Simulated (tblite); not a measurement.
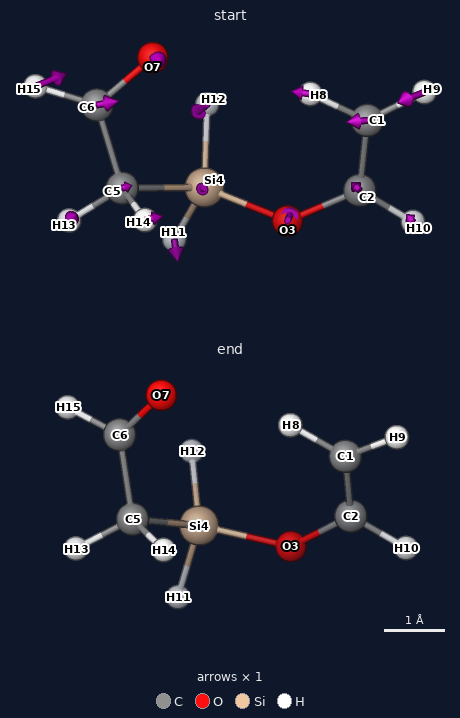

The structure of C4H8O2Si before (top) and after (bottom) a relaxation, at one scale. The purple arrows give the displacements, at their true length.

A ball-and-stick model, seen from a free direction.

All numbers below come from GFN2-xTB geometry optimisation, gas phase in tblite. 

Describe what moved and what it gained.

Over 110 geometry steps the energy falls by 16.8 kcal/mol. The atom that moves furthest after the best rigid fit is H15 (0.69 Å). Largest moves by element: H 0.69 Å, O 0.68 Å, C 0.41 Å, Si 0.25 Å. Some distances before and after: O3–Si4 1.694 → 1.615 Å, C6–O7 1.246 → 1.205 Å, Si4–C5 1.895 → 1.935 Å, C5–H13 1.124 → 1.086 Å. Among the angles between lasting bonds that change: O3–Si4–H11 115.1° → 99.3°, C5–C6–O7 114.7° → 125.8°, C5–C6–H15 123.0° → 113.9°. Among other motions, groups turn about O3–Si4 by about 65°, C2–O3 by about 50°, C5–C6 by about 45°.

Run time: the GFN2-xTB geometry optimisation behind this (15 atoms in its input) needed 0.47 s (wall time) on one thread of AMD EPYC 9R45, with a peak memory of 0.18 GiB. The host was shared, so the time is rough.
